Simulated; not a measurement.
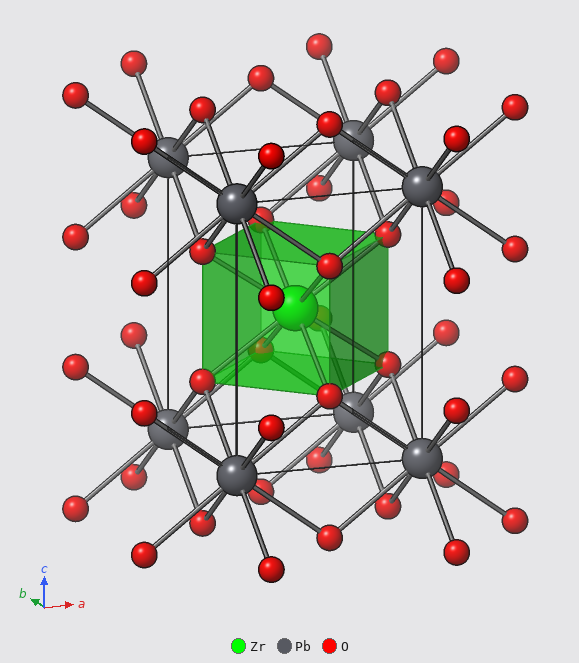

View slightly off an axis, drawn as a polyhedral model. The edges of the conventional unit cell are marked. Some atoms of the next cells are drawn as well.

ZrPbO4, space group P4/mmm (No. 123), a = 3.715 Å, b = 3.715 Å, c = 5.273 Å, α = 90.00°, β = 90.00°, γ = 90.00°. The initial geometry was a structure type filled with these elements by a generator (whether the compound takes this form wasn't checked). Earlier steps of the study, as a rule a relaxation of our own, may have changed the cell and positions, so they can lie some per cent off the listed ones. A calculation with the program used it as input.

This one geometry was computed with an electronic-structure code (DFT, plane waves, PAW) at three levels of theory: r2SCAN, PBE with spin-orbit coupling and PBE.

Which level gives the highest pressure at this volume, and what does that say about its equilibrium volume?

Highest: PBE with spin-orbit coupling (-0.2 GPa) and PBE (0.0 GPa), which points to the largest equilibrium volume. Lowest, with the smallest volume: r2SCAN (-5.9 GPa). Levels within 0.5 GPa of each other can't be told apart.

How does the band gap change with the level of theory?

All levels give a metal.

Collect the results in a table.

| level | cutoff (eV) | k-mesh of the run's cell | gap (eV) | pressure (GPa) |
| --- | --- | --- | --- | --- |
| r2SCAN | 500 | 10×10×8 | metal | -5.9 |
| PBE with spin-orbit coupling | 420 | 10×10×8 | metal | -0.2 |
| PBE | 420 | 10×10×8 | metal | 0.0 |

Gaps are taken on the k-mesh, the band path or extra points of each run.

Wall times with 6 atoms in the input: PBE single point, 1.9 min; r2SCAN single point, 3.3 min; PBE single point with spin-orbit coupling, 4.9 min. They ran on one thread of AMD EPYC (Zen 3). Launch command: `dft run input.yaml --threads 1 --pin off --max-ram 2560MiB --backend cpu --events-out ev --progress --plain --runs-dir out`. Each time covers all that its run computed. The hosts were shared, so the times are rough. The program was a development build.
